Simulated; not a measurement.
A series of calculations on GaSiH5Cl

### Relaxation

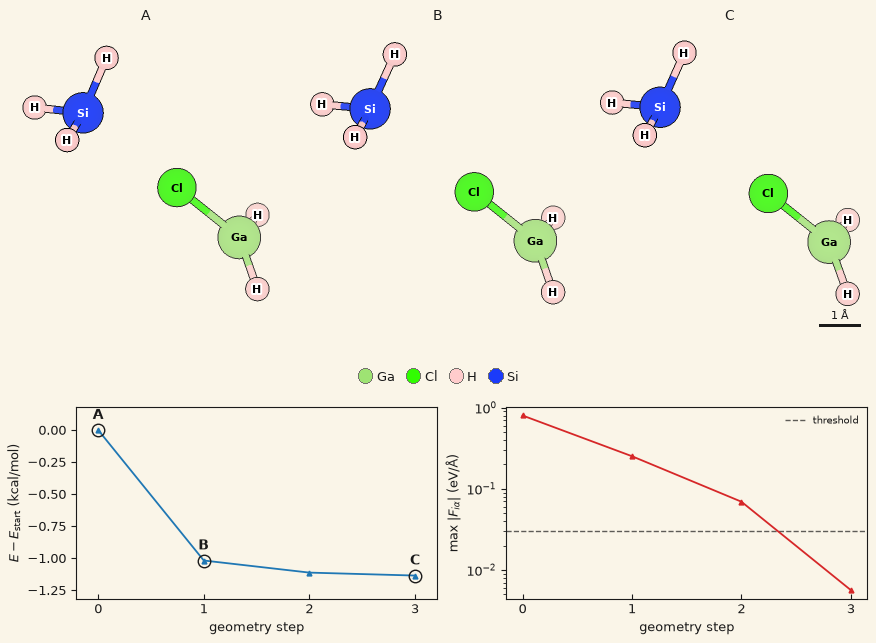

Frames of a relaxation of GaSiH5Cl (multiplicity 2), marked on the history of the run. The picture is a ball-and-stick view, seen from a free direction.

The run was meant to prepare an end point of a later path (reaction) calculation, from a guessed geometry; whether the relaxed structure still is that end point isn't judged here.

Method: UKS PBE0/def2-SVP.

The input:
```yaml
crystal:
  periodic: [false, false, false]
  atoms:
    - { symbol: Ga, position_ang: [-0.001133, 0.000179, -0.31596] }
    - { symbol: Cl, position_ang: [-0.003288, 0.00062, 1.901951] }
    - { symbol: H, position_ang: [1.417054, -2.0e-06, -0.961279] }
    - { symbol: H, position_ang: [-1.418074, 0.0, -0.963995] }
    - { symbol: Si, position_ang: [0.003789, -0.000571, 5.236488] }
    - { symbol: H, position_ang: [-0.763723, -1.190515, 5.717937] }
    - { symbol: H, position_ang: [1.413513, -0.066814, 5.730791] }
    - { symbol: H, position_ang: [-0.648137, 1.257102, 5.716267] }
magnetization:
  spin_polarized: true
  initial_magnetization: 1
basis:
  gaussian: { orbitals: def2-SVP }
hamiltonian:
  xc: pbe0
relax:
  f_tol: 0.03
  max_steps: 50
```

Launched with:
```bash
dft run input.yaml --threads 4 --pin off --max-ram 5120MiB --backend cpu --events-out ev --progress --plain --runs-dir out
```

What happens along the run?

Answer. Cl2 moves most after the best rigid fit: 0.27 Å. By element the largest moves are Cl 0.27 Å, Si 0.25 Å, H 0.23 Å, Ga 0.21 Å. Among the contacts that change: Ga1–Cl2 2.218 → 2.160 Å. After 3 geometry steps the energy has fallen by 1.14 kcal/mol. Largest force component: 0.8 eV/Å at the start, 0.0057 eV/Å at the end. The run took 6.6 s on 4 threads of Intel(R) Xeon(R) CPU @ 2.60GHz (Ice Lake), on a shared host, peak memory 0.31 GiB. From step 0 to 1: Cl2 moves most (0.19 Å), energy −1.02 kcal/mol. From step 1 to 3: H atoms move most (0.09 Å), energy −0.12 kcal/mol.

```json
{"step": "0", "E − E(0), kcal/mol": "0.00", "largest force component, eV/Å": "0.8023"}
{"step": "1", "E − E(0), kcal/mol": "-1.02", "largest force component, eV/Å": "0.2526"}
{"step": "2", "E − E(0), kcal/mol": "-1.11", "largest force component, eV/Å": "0.0695"}
{"step": "3", "E − E(0), kcal/mol": "-1.14", "largest force component, eV/Å": "0.0057"}
```

Limits of the set-up: the start holds two separate molecules, 3.3 Å apart at their closest, whose relative position is a soft coordinate and is computed without a dispersion correction.

### Relaxation

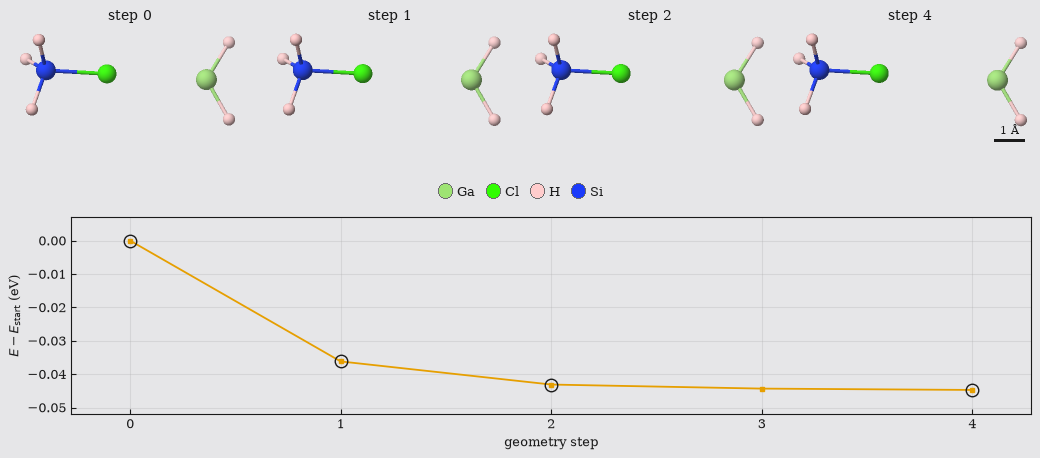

Frames of a relaxation of GaSiH5Cl (multiplicity 2), marked on the history of the run. Style: ball-and-stick. Shown at a tilt.

The run was meant to prepare an end point of a later path (reaction) calculation, from a guessed geometry; whether the relaxed structure still is that end point isn't judged here.

Method: UKS PBE0/def2-SVP. Set-up: collinear spin; force threshold 0.03 eV/Å; at most 50 steps.

What happens along the run?

Answer. After 4 geometry steps the energy has fallen by 0.045 eV. The largest force component goes from 0.64 to 0.015 eV/Å. The largest moves after the best rigid fit, 0.41 Å, are those of H atoms. By element the largest moves are H 0.41 Å, Ga 0.38 Å, Cl 0.27 Å, Si 0.23 Å. Among the contacts that change: Cl–Ga 3.439 → 4.092 Å, Cl–Si 2.111 → 2.070 Å, Ga–H 1.584 → 1.598 Å. From step 0 to 1: H atoms move most (0.19 Å), energy −0.036 eV. From step 1 to 2: H atoms move most (0.11 Å), energy −0.007 eV. From step 2 to 4: Ga and H atoms move most (0.11 Å), energy −0.002 eV.

| step | E − E(0), eV | largest force component, eV/Å |
| --- | --- | --- |
| 0 | 0.0000 | 0.6440 |
| 1 | -0.0362 | 0.2533 |
| 2 | -0.0431 | 0.0220 |
| 3 | -0.0443 | 0.0345 |
| 4 | -0.0447 | 0.0145 |

Limits of the set-up: the start holds two separate molecules, 3.4 Å apart at their closest, whose relative position is a soft coordinate and is computed without a dispersion correction.

### Path

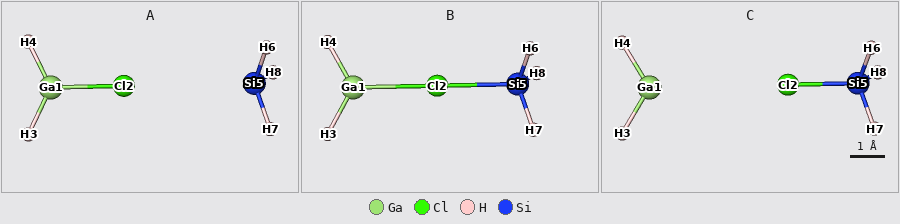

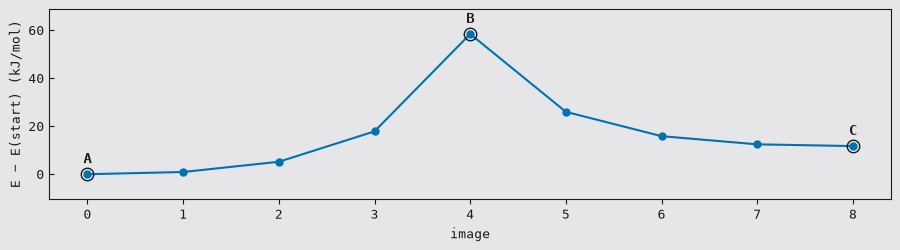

A nudged-elastic-band calculation for GaSiH₅Cl (multiplicity 2), made up at the start of GaH$_{2}$Cl and SiH3. Images are numbered from 0 (start) to 8 (end). Frames A to C are images 0, 4, 8. The picture is a ball-and-stick view, seen at a tilt.

All numbers below come from UKS PBE0/def2-SVP. Set-up: 7 movable images; climbing image; force threshold 0.03 eV/Å; iteration limit 60; starting path through a guess of the saddle point.

Q: Read off the barrier and say what moves.

A: The highest point, image 4, lies 58.4 kJ/mol above the start and 46.7 kJ/mol above the end; the end is at +11.7 kJ/mol relative to the start. Breaking: Ga1–Cl2 (2.16 → 2.48 at the top → 4.09 Å). Forming: Cl2–Si5 (3.85 → 2.37 at the top → 2.07 Å). The band converged in 10 iterations. The largest component of the band force went from 1.9 to 0.019 eV/Å. The climbing image converged on the top of the path. Its vibrational analysis gives 2 imaginary modes over 30i cm⁻¹, so it isn't confirmed as a transition state.

Limits of the set-up: the start holds two separate molecules, 3.8 Å apart at their closest, whose relative position is a soft coordinate and is computed without a dispersion correction.

Cost: 110 s on 4 threads of Intel(R) Xeon(R) CPU @ 2.60GHz (Ice Lake), with other jobs on the host, peak memory 0.34 GiB.
